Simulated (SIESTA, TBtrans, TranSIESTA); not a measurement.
# Mo chain with an N atom bridging one bond (relaxed at zero bias, lead layers held): electron transport, part 2 of 6

Wanted: T(E) and the current-voltage curve of Mo chain with an N atom bridging one bond (relaxed at zero bias, lead layers held). The current runs along the third cell vector; the first and last atoms are layers of the leads.

SIESTA 5.4.2, TranSIESTA 5.4.2 and TBtrans 5.4.2; LDA, numerical atomic orbitals (DZP), PseudoDojo norm-conserving files converted to PSML; Green functions with half-infinite leads (the session's first sound run).

So far. Step 2 (Relaxation with the leads held): The path lists 30 of the run's 38 geometries, picked evenly, with step numbers rebuilt afterwards that can be off by one. From the first geometry to the last the energy changes by -1.17 eV. Step 3 (Bulk run of the lead): SIESTA lists orbital radii in bohr. The longest on the lead's atoms, 7.67 bohr, is 4.06 Å, so two such orbitals overlap up to 8.12 Å; the nearest atoms of layers two apart are 11.25 Å apart.

## Step 4: The junction at zero bias, case first run

This step: LDA, numerical atomic orbitals (DZP), PseudoDojo norm-conserving files converted to PSML; open system by non-equilibrium Green functions (TranSIESTA 5.4.2).

System of this step: Mo chain with an N atom bridging one bond as built, then relaxed. The cell holds 13 atoms: 12 Mo and 1 N. Cell: a = 9.000 Å, b = 9.000 Å, c = 27.200 Å, α = 90.0°, β = 90.0°, γ = 90.0°. Regions: left electrode layer, 4 atoms (4 Mo); scattering region, 5 atoms (4 Mo and 1 N); right electrode layer, 4 atoms (4 Mo). Vacuum lies along a and b. The structure's axis is c.

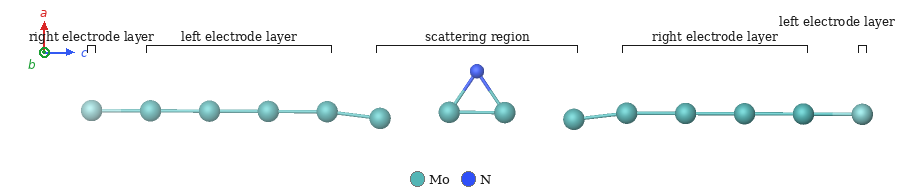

The cell of this step (molybdenum teal, nitrogen blue). Some periodic images of atoms are drawn too.

The scattering region is made self-consistent with the leads attached; the density comes from a contour in the complex plane, and the charge is free to flow in or out.

Contents of DEV.fdf:

```
SystemLabel DEV
NumberOfAtoms 13
NumberOfSpecies 2
%block ChemicalSpeciesLabel
  1 42 Mo
  2 7 N
%endblock ChemicalSpeciesLabel
LatticeConstant 1.0 Ang
%block LatticeVectors
  9.000000 0.000000 0.000000
  0.000000 9.000000 0.000000
  0.000000 0.000000 27.200000
%endblock LatticeVectors
AtomicCoordinatesFormat Ang
%block AtomicCoordinatesAndAtomicSpecies
  4.500000 4.500000 1.125000 1
  4.500000 4.500000 3.375000 1
  4.500000 4.500000 5.625000 1
  4.500000 4.500000 7.875000 1
  4.254955 4.500002 9.896245 1
  4.499049 4.499999 12.540724 1
  6.069697 4.500001 13.600246 2
  4.499148 4.500001 14.662863 1
  4.255381 4.500001 17.303120 1
  4.500000 4.500000 19.325000 1
  4.500000 4.500000 21.575000 1
  4.500000 4.500000 23.825000 1
  4.500000 4.500000 26.075000 1
%endblock AtomicCoordinatesAndAtomicSpecies
XC.Functional LDA
XC.Authors PW92
PAO.BasisSize DZP
PAO.EnergyShift 0.01 Ry
PAO.SplitNorm 0.15
Mesh.Cutoff 300 Ry
ElectronicTemperature 300 K
Spin non-polarized
MaxSCFIterations 200
SCF.MustConverge true
SCF.DM.Tolerance 0.002
SCF.H.Tolerance 0.03 eV
TS.SCF.DM.Tolerance 0.0001
TS.SCF.H.Tolerance 2.205e-04 Ry
SCF.Mixer.Method Pulay
SCF.Mixer.Weight 0.1
SCF.Mixer.History 10
WriteMullikenPop 1
%block kgrid.MonkhorstPack
  1 0 0 0.0
  0 1 0 0.0
  0 0 6 0.0
%endblock kgrid.MonkhorstPack
%block TS.Elecs
  Left
  Right
%endblock TS.Elecs
%block TS.Elec.Left
  HS ELEC.TSHS
  DM-init bulk
  chemical-potential Left
  semi-inf-direction -A3
  electrode-position 1
  bulk true
  Eta 0.0001 eV
  Out-of-core true
  tbt.Out-of-core false
%endblock TS.Elec.Left
%block TS.Elec.Right
  HS ELEC.TSHS
  DM-init bulk
  chemical-potential Right
  semi-inf-direction +A3
  electrode-position end -1
  bulk true
  Eta 0.0001 eV
  Out-of-core true
  tbt.Out-of-core false
%endblock TS.Elec.Right
%block TS.ChemPots
  Left
  Right
%endblock TS.ChemPots
%block TS.ChemPot.Left
  mu V/2
  contour.eq
    begin
      C-Left
      T-Left
    end
%endblock TS.ChemPot.Left
%block TS.Contour.C-Left
  part circle
  from -80.0 eV + V/2 to -10 kT + V/2
  points 40
  method g-legendre
%endblock TS.Contour.C-Left
%block TS.Contour.T-Left
  part tail
  from prev to inf
  points 10
  method g-fermi
%endblock TS.Contour.T-Left
%block TS.ChemPot.Right
  mu -V/2
  contour.eq
    begin
      C-Right
      T-Right
    end
%endblock TS.ChemPot.Right
%block TS.Contour.C-Right
  part circle
  from -80.0 eV - V/2 to -10 kT - V/2
  points 40
  method g-legendre
%endblock TS.Contour.C-Right
%block TS.Contour.T-Right
  part tail
  from prev to inf
  points 10
  method g-fermi
%endblock TS.Contour.T-Right
TS.Elecs.Neglect.Principal true
TS.Contours.Eq.Pole 2.5 eV
%block TS.Contours.nEq
  neq
%endblock TS.Contours.nEq
%block TS.Contour.nEq.neq
  part line
  from -|V|/2 - 5 kT to |V|/2 + 5 kT
  delta 0.02 eV
  method mid-rule
%endblock TS.Contour.nEq.neq
SaveElectrostaticPotential true
DM.UseSaveDM true
SolutionMethod transiesta
TS.Voltage 0 eV
TS.SCF.dQ.Converge false
TS.Contours.nEq.Eta 0.005 eV
```

On the command line:

```
OMP_NUM_THREADS=1 mpirun -n 4 siesta DEV.fdf > main.scf0.out
```

The program printed:

```text
[set-up: chosen lines alone; mixer, timer, moment and ruler lines and repeats of a warning are left out throughout]
                           *  WELCOME TO SIESTA  *
reinit: Reading from file DEV.fdf
reinit: System Label: DEV
Semicore shell(s) with  8 electrons included in the valence for Mo
# WARNING: This information might be incomplete!
siesta: System type = chain
initatomlists: Number of atoms, orbitals, and projectors:     13   241   224
redata: Spin configuration                          = none
redata: Mesh Cutoff                                 =   300.0000 Ry
redata: Max. number of SCF Iter                     =      200
Total number of electrons:   173.000000
siesta: k-grid: Number of k-points = 4
ts: Voltage                                         =    0.0000 Volts
ts: Electronic temperature                          =  300.000000 K
ts: Solution method                                 =    BTD
ts:           >> Electrodes <<
ts: >> Left
ts:   Semi-infinite direction for electrode         = negative wrt. E3
ts:   Chemical shift                                =    0.000000 eV
ts:   Electronic temperature                        =  300.000000 K
ts:   Bulk H, S in electrode region                 =    T
ts: >> Right
ts:   Semi-infinite direction for electrode         = positive wrt. E3
ts:   Chemical shift                                =    0.000000 eV
ts:   Electronic temperature                        =  300.000000 K
ts:   Bulk H, S in electrode region                 =    T
ts:            >> Residual contour <<
ts:    Number of poles                              =   16
ts:          >> Equilibrium contour <<
 Left principal cell is perfect!
 Right principal cell is perfect!
Attempting to read DM, EDM from TSDE file... Failed...
Attempting to read DM from file... Failed...
transiesta: Initialization run using siesta
InitMesh: MESH = 96 x 96 x 288 = 2654208
InitMesh: Mesh cutoff (required, used) =   300.000   309.848 Ry
[...]
iscf     Eharris(eV)        E_KS(eV)     FreeEng(eV)     dDmax    Ef(eV) dHmax(eV)
   scf:    1   -23045.111962   -23145.814916   -23145.845103  1.140806 -2.231085 18.850209
   scf:    2   -23138.846002   -23156.239620   -23156.284351  0.416660 -2.857782 22.444481
   scf:    3   -23097.334222   -23154.698594   -23154.734831  0.535873 -2.737994 26.612915
   scf:    4   -23174.094463   -23167.786507   -23167.843167  0.241124 -3.230728 18.776239
   scf:    5   -23174.351903   -23175.168260   -23175.231375  0.177458 -3.538582 12.715016
   scf:    6   -23179.494121   -23177.895255   -23177.973797  0.118293 -3.695761 10.426595
   scf:    7   -23179.694057   -23180.080751   -23180.165229  0.119665 -3.964563  6.354095
   scf:    8   -23180.490889   -23181.301076   -23181.385595  0.079372 -4.072213  2.981205
   scf:    9   -23181.620816   -23181.662163   -23181.744184  0.068784 -4.124600  1.251082
   scf:   10   -23181.730266   -23181.703772   -23181.785717  0.014046 -4.129943  0.545787
   scf:   11   -23180.925024   -23181.485382   -23181.566868  0.088339 -4.145129  3.193137
   scf:   12   -23181.651468   -23181.738373   -23181.821435  0.064562 -4.114763  0.764851
   scf:   13   -23181.761551   -23181.755692   -23181.838267  0.008244 -4.119983  0.357841
   scf:   14   -23181.760070   -23181.761270   -23181.843459  0.006156 -4.109542  0.136044
   scf:   15   -23181.758104   -23181.761031   -23181.843600  0.007169 -4.112525  0.202230
   scf:   16   -23181.763093   -23181.762552   -23181.844803  0.003173 -4.108960  0.034900
   scf:   17   -23181.763135   -23181.762988   -23181.845161  0.002057 -4.105317  0.067265
   scf:   18   -23181.763032   -23181.763027   -23181.845224  0.000683 -4.102757  0.063091
   scf:   19   -23181.763189   -23181.763143   -23181.845340  0.000527 -4.100797  0.023296
SCF Convergence by DM+H criterion
max |DM_out - DM_in|         :     0.0005274022
max |H_out - H_in|      (eV) :     0.0232956406
SCF cycle converged after 19 iterations
[...]
*  WELCOME TO TRANSIESTA  *
[...]
transiesta: Initializing bulk DM in electrodes.
[...]
transiesta: Charge distribution, target =    173.00000
Total charge                  [Q]  :    173.31032
Device                        [D]  :     59.42131
Left                          [E1] :    54.90313
Left                 / device [C1] :     1.49402
Right                         [E2] :    54.90313
Right                / device [C2] :     1.49186
Other                         [O]  :      1.09687
Excess charge                [dQ]  :  3.10324E-01
ts-q:         D        E1        C1        E2        C2         dQ
ts-q:    60.906    54.903     0.577    54.903     0.568 -0.452E-01
[...]
iscf     Eharris(eV)        E_KS(eV)     FreeEng(eV)     dDmax    Ef(eV) dHmax(eV)
ts-scf:    1   -29931.760177   -29932.911803   -29932.911803  0.393942 -4.100797  1.697015
ts-q:    61.027    54.903     0.699    54.903     0.724  0.354E+00
ts-scf:    2   -29932.563536   -29933.155431   -29933.155431  0.099494 -4.100797  3.736904
[... further lines left out ...]
ts-q:    60.193    54.903     0.973    54.903     0.973  0.412E-01
ts-scf:    8   -29929.483019   -29928.513130   -29928.513130  0.022821 -4.100797  0.303212
ts-q:    60.193    54.903     0.989    54.903     0.989  0.748E-01
ts-scf:    9   -29930.283961   -29929.399078   -29929.399078  0.011431 -4.100797  0.165442
ts-q:    60.186    54.903     0.996    54.903     0.995  0.804E-01
ts-scf:   10   -29929.868525   -29929.634096   -29929.634096  0.007549 -4.100797  0.205187
ts-q:    60.155    54.903     1.000    54.903     1.000  0.572E-01
ts-scf:   11   -29929.313825   -29929.475393   -29929.475393  0.008812 -4.100797  0.142548
ts-q:    60.145    54.903     1.000    54.903     1.000  0.482E-01
ts-scf:   12   -29929.390943   -29929.433861   -29929.433861  0.002542 -4.100797  0.023989
ts-q:    60.142    54.903     1.001    54.903     1.000  0.461E-01
ts-scf:   13   -29929.359129   -29929.396626   -29929.396626  0.000537 -4.100797  0.013104
ts-q:    60.140    54.903     1.001    54.903     1.001  0.455E-01
ts-scf:   14   -29929.196642   -29929.296685   -29929.296685  0.000707 -4.100797  0.009385
ts-q:    60.141    54.903     1.001    54.903     1.001  0.461E-01
ts-scf:   15   -29929.340977   -29929.318794   -29929.318794  0.000143 -4.100797  0.004057
ts-q:    60.140    54.903     1.001    54.903     1.001  0.454E-01
ts-scf:   16   -29929.336387   -29929.327632   -29929.327632  0.000331 -4.100797  0.006042
ts-q:    60.141    54.903     1.001    54.903     1.001  0.459E-01
ts-scf:   17   -29929.327809   -29929.327694   -29929.327694  0.000120 -4.100797  0.005645
ts-q:    60.141    54.903     1.001    54.903     1.001  0.461E-01
ts-scf:   18   -29929.347351   -29929.337513   -29929.337513  0.000123 -4.100797  0.001012
ts-q:    60.141    54.903     1.001    54.903     1.001  0.460E-01
ts-scf:   19   -29929.335463   -29929.336492   -29929.336492  0.000020 -4.100797  0.000384
SCF Convergence by DM+H criterion
max |DM_out - DM_in|         :     0.0000197645
max |H_out - H_in|      (eV) :     0.0003844338
     Q(TS) - Q(dev)          :     0.0459948730
SCF cycle converged after 19 iterations
[...]
siesta: E_KS(eV) =           -23185.5675
[...]
Max   10.574712    constrained
[...]
Max   10.574712    constrained
[...]
transiesta: Charge distribution, target =    173.00000
Total charge                  [Q]  :    173.04599
Device                        [D]  :     60.14064
Left                          [E1] :    54.90313
Left                 / device [C1] :     1.00129
Right                         [E2] :    54.90313
Right                / device [C2] :     1.00094
Other                         [O]  :      1.09687
Excess charge                [dQ]  :  4.59949E-02
[...]
siesta: Final energy (eV):
siesta:  Band Struct. =   -4840.093382
siesta:       Kinetic =    7557.784515
siesta:       Hartree =   18590.692575
siesta:         Edftu =       0.000000
siesta:       Eso     =       0.000000
siesta:    Ext. field =       0.000000
siesta:         Exch. =   -3061.759508
siesta:         Corr. =    -340.453539
siesta:     Bulk bias =       0.000000
siesta:   Exch.-corr. =   -3402.213047
siesta:  Ion-electron =  -46040.216742
siesta:       Ion-ion =     108.385206
siesta:       Ekinion =       0.000000
siesta: D3 dispersion =       0.000000
siesta:         Total =  -23185.567492
ts:         E-dN  =       0.000000
ts:     Band Stru =   -1682.826134
ts:       Kinetic =    2651.940938
ts:      Ion-elec =  -47878.142165
ts:         Total =  -29929.336492
siesta:         Fermi =      -4.100797
siesta: Atomic forces (eV/Ang):
siesta:      1    0.000073   -0.000000   -0.019454
siesta:      2    0.003276   -0.000000   -0.108524
siesta:      3   -0.094978    0.000001    1.050069
siesta:      4    2.462465   -0.000020    8.682927
siesta:      5   -2.398227    0.000020  -10.574712
siesta:      6    0.049580   -0.000002   -0.266665
siesta:      7   -0.045201    0.000000   -0.000843
siesta:      8    0.054855    0.000001    0.261322
siesta:      9   -2.397929    0.000010   10.556179
siesta:     10    2.461368   -0.000009   -8.660884
siesta:     11   -0.096424    0.000000   -1.049103
siesta:     12    0.003273   -0.000000    0.108301
siesta:     13    0.000073   -0.000000    0.019444
siesta: ----------------------------------------
siesta:    Tot    0.002203    0.000000   -0.001943
[...]
WARNING: BASIS_ENTHALPY and BASIS_HARRIS_ENTHALPY files are deprecated. They will be removed in future releases.
[...]
Mulliken Atomic Populations:
Atom #   charge [q] valence [e]  Species
     1     0.000000   14.000000  Mo
     2     0.000421   13.999579  Mo
     3     0.024143   13.975857  Mo
     4     0.023224   13.976776  Mo
     5    -0.000574   14.000574  Mo
     6     0.098204   13.901796  Mo
     7    -0.336380    5.336380  N
     8     0.097766   13.902234  Mo
     9    -0.000764   14.000764  Mo
    10     0.023510   13.976490  Mo
    11     0.024036   13.975964  Mo
    12     0.000420   13.999580  Mo
    13    -0.000000   14.000000  Mo
--------------------
 Total    -0.045995
[...]
dhscf: Vacuum level (max, mean) =    0.505147   -0.009146 eV
[...]
Job completed
Job completed
```

The job ended after 23 s (4 MPI ranks of Arm Neoverse V1, shared host; peak memory 1.1 GiB).

This step gave:

```yaml
orbitals: 241
excess_charge_of_the_open_region: 0.046 e
```

The open region is not held to a fixed charge; it ends 0.046 electron over neutrality, which can shift levels.

## Step 5: Transmission at zero bias, case first run

This step: LDA, numerical atomic orbitals (DZP), PseudoDojo norm-conserving files converted to PSML; open system by non-equilibrium Green functions (TBtrans 5.4.2).

T(E) comes from the Green function of the saved Hamiltonian with both leads attached, energy by energy.

Contents of TBT.fdf:

```
TS.Voltage 0 eV
%block TBT.k
  1 0 0 0.0
  0 1 0 0.0
  0 0 1 0.0
%endblock TBT.k
%block TBT.Contour.line
  from -2.0125 eV to 2.0125 eV
  delta 0.025 eV
  method mid-rule
%endblock TBT.Contour.line
TBT.T.Bulk true
TBT.DOS.Gf true
TBT.T.Eig 3
TBT.Elecs.Eta 0.0001 eV
TBT.DOS.A true
TBT.Current.Orb true
%include DEV.fdf
```

On the command line:

```
OMP_NUM_THREADS=1 mpirun -n 4 tbtrans TBT.fdf > main.tbt0.out
```

The program printed:

```text
[set-up: chosen lines alone; mixer, timer, moment and ruler lines and repeats of a warning are left out throughout]
                           *  WELCOME TO TBtrans  *
reinit: Reading from file TBT.fdf
reinit: System Label: DEV
tbt: Number of transport k-points = 1
tbt: Electronic temperature (reference)             =  300.0000 K
tbt: No applied bias
tbt:           >> Electrodes <<
tbt: >> Left
tbt:   Chemical shift                               =    0.000000 eV
tbt:   Electronic temperature                       =  300.000000 K
tbt:   Electrode self-energy imaginary Eta          =  0.1000E-03 eV
tbt: >> Right
tbt:   Chemical shift                               =    0.000000 eV
tbt:   Electronic temperature                       =  300.000000 K
tbt:   Electrode self-energy imaginary Eta          =  0.1000E-03 eV
ts:              >> TBtrans contour <<
 Left principal cell is perfect!
 Right principal cell is perfect!
Region (5): [A]-device
  [ 5 -- 9 ]
  [ 1 -- 4 ]
  [ 5 -- 9 ]
  [ 10 -- 13 ]
  [ 5 -- 9 ]
Region (2): [TRI] device region
tbt: [memory] sum of electrode and sparse: 1.232 MB
tbt: Estimated file size of DEV.TBT.nc: 4.616 MB
[...]
Currents (ensure entire Fermi function window):
Left -> Right, V [V] / I [A]:  0.00000     V /  0.00000     A
Left -> Right, V [V] / P [W]:  0.00000     V /  0.00000     W
```

The job ended after 2.9 s (4 MPI ranks; peak memory 0.18 GiB).

This step gave:

```yaml
transmission_at_the_fermi_level: 1.462
open_channels_of_the_lead: 5.997
conductance: 1.499 G₀
thermopower: -17.52 μV/K
```

One spin. Transmission against energy, zero at the Fermi level:

| energy (eV) | transmission |
| --- | --- |
| -2.000 | 0.743 |
| -1.800 | 0.414 |
| -1.600 | 0.145 |
| -1.400 | 1.20 |
| -1.200 | 1.12 |
| -1.050 | 1.47 |
| -1.000 | 1.26 |
| -0.800 | 2.80 |
| -0.600 | 1.12 |
| -0.400 | 1.08 |
| -0.200 | 1.15 |
| 0.000 | 1.46 |
| 0.150 | 2.24 |
| 0.200 | 2.02 |
| 0.400 | 1.89 |
| 0.600 | 2.58 |
| 0.725 | 2.93 |
| 0.800 | 2.83 |
| 1.000 | 2.27 |
| 1.200 | 1.66 |
| 1.400 | 2.32 |
| 1.600 | 1.22 |
| 1.800 | 0.879 |
| 2.000 | 0.749 |

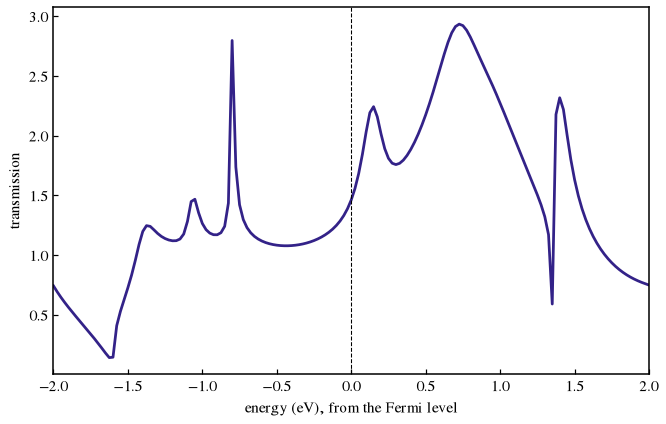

Transmission, plotted against energy.

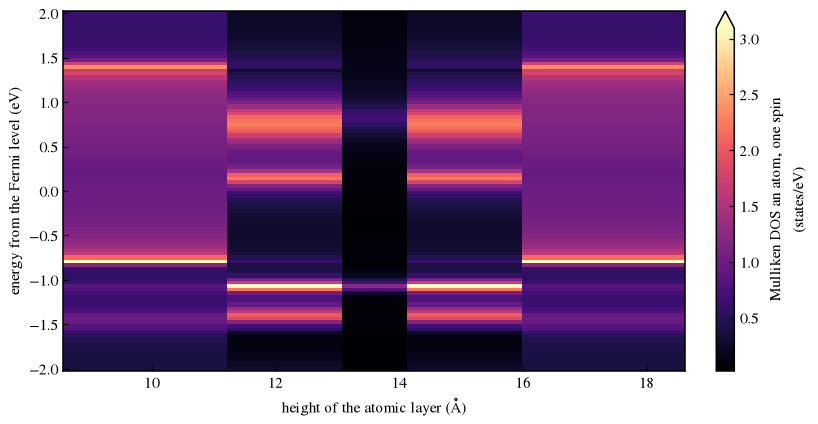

Mulliken DOS an atom, one spin over height of the atomic layer and energy from the Fermi level.

One spin. The open channels of the lead by energy, zero at the Fermi level:

| energy (eV) | open channels of the lead |
| --- | --- |
| -2.000 | 3.00 |
| -1.500 | 4.00 |
| -1.000 | 4.00 |
| -0.500 | 6.00 |
| 0.000 | 6.00 |
| 0.500 | 6.00 |
| 1.000 | 6.00 |
| 1.500 | 4.00 |
| 2.000 | 4.00 |

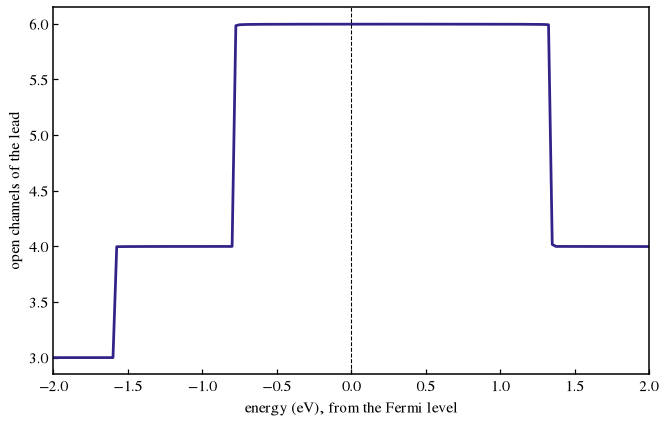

Open channels of the lead against energy.

The density of states, device has structure finer than the step of the table below, so its rows give means over 0.25 eV, whole bins alone (the curve runs from -2 to 2 eV). Peaks (eV: height): -1.400: 6.03, -1.075: 9.12, -0.800: 13.4, 0.150: 6.49, 0.775: 7.41, 1.375: 9.88.

One spin; device region. The density of states, device by energy, zero at the Fermi level; means over each step:

| energy (eV) | density of states, device (states/eV) |
| --- | --- |
| -1.75 | 1.14 |
| -1.50 | 3.84 |
| -1.25 | 3.67 |
| -1.00 | 4.65 |
| -0.75 | 5.07 |
| -0.50 | 3.02 |
| -0.25 | 2.83 |
| 0.00 | 4.01 |
| 0.25 | 4.92 |
| 0.50 | 4.70 |
| 0.75 | 6.98 |
| 1.00 | 5.17 |
| 1.25 | 4.52 |
| 1.50 | 3.67 |
| 1.75 | 1.92 |

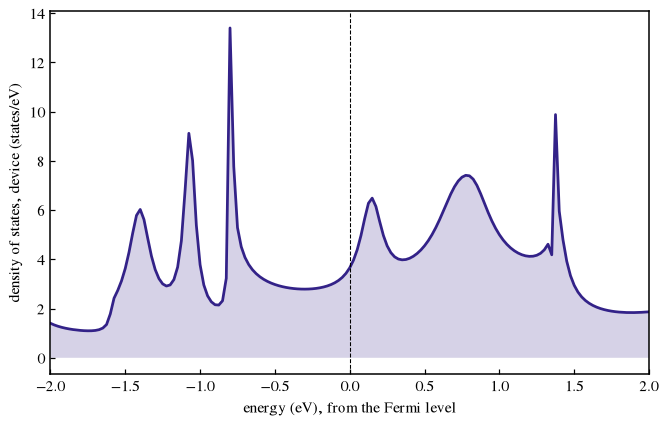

Density of states, device against energy.

Table of eigenchannel transmission by energy, zero at the Fermi level:

| energy (eV) | channel 1 | channel 2 | channel 3 |
| --- | --- | --- | --- |
| -2.000 | 0.464 | 0.262 | 0.0179 |
| -1.500 | 0.375 | 0.241 | 0.0861 |
| -1.000 | 0.842 | 0.285 | 0.0953 |
| -0.500 | 0.806 | 0.129 | 0.104 |
| 0.000 | 0.816 | 0.379 | 0.173 |
| 0.500 | 0.907 | 0.586 | 0.359 |
| 1.000 | 0.924 | 0.799 | 0.393 |
| 1.500 | 0.793 | 0.465 | 0.365 |
| 2.000 | 0.540 | 0.139 | 0.0696 |

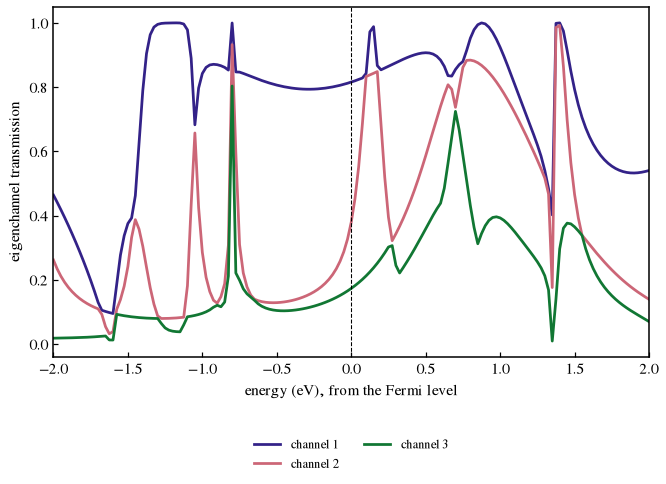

Eigenchannel transmission against energy.

The conductance is 1.50 G0. The largest eigenchannels at the Fermi level pass 0.82, 0.38 and 0.17; of T(E_F) = 1.46, 0.094 runs in channels that were not listed. By hand: With G0 = 2e²/h = 77.48 µS, G = 1.50 × 77.48 µS = 116 µS, a resistance of 8.61 kΩ. Mott's formula S = −(π²k²T/3e) d ln T/dE has the factor 7.33 µV/K × eV at 300 K; T(−0.05 eV) = 1.332 and T(+0.05 eV) = 1.683 give a slope of 2.34 per eV and S ≈ -17.2 µV/K, against -17.5 from the full integral.

(Continued in part 3 of 6.)

[Logs are printed without paths, hosts, clocks, repeated set-up lines and the standing remarks that a program may print on its own settings, such as how far it seeks lower states.]

[Hosts, paths, dates, database ids (printed as entryN), source tags and the programs' standing remarks are cut or masked in the printed files.]

[The hand estimate by Mott's formula is printed only where it lies within 25 % of the full integral.]
